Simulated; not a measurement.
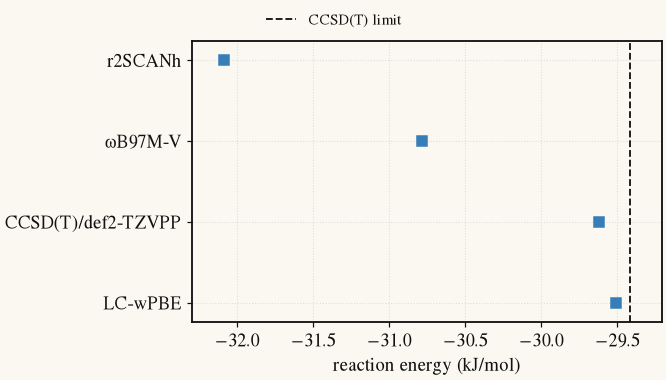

Electronic reaction energy of CH₇BO₂Si (C[SiH](O)BO) + SiH₄S ([SiH3]S) → CH₆OSSi (C[SiH](O)S) + BSiH₅O (OB[SiH3]) (SMILES in brackets) at several levels (functionals in def2-TZVPP unless a basis is named), isolated molecules at PBE0-D4 triple-zeta geometries, minima by their frequencies, no zero-point or thermal terms. The line is frozen-core CCSD(T) at the basis limit (MP2 extrapolated from triple and quadruple zeta, plus CCSD(T) less MP2 in a smaller set). No dispersion term is added to r2SCANh and LC-wPBE. The distance of CCSD(T)/def2-TZVPP to the limit includes basis error.

> What do zero-point energy and temperature add?

Zero-point change 0.4 kJ/mol; at 298.15 K and 1 bar the CCSD(T) limit plus thermal terms gives an enthalpy of reaction of −29.6 and a free energy of −27.6 kJ/mol (harmonic PBE0-D4 modes, ideal gas).

> Which level comes closest to the line (CCSD(T) limit), and which misses most?

Closest LC-wPBE (−29.5 kJ/mol), against −29.4 kJ/mol; farthest r2SCANh (−32.1 kJ/mol).

Caveats: one conformer of each flexible molecule.
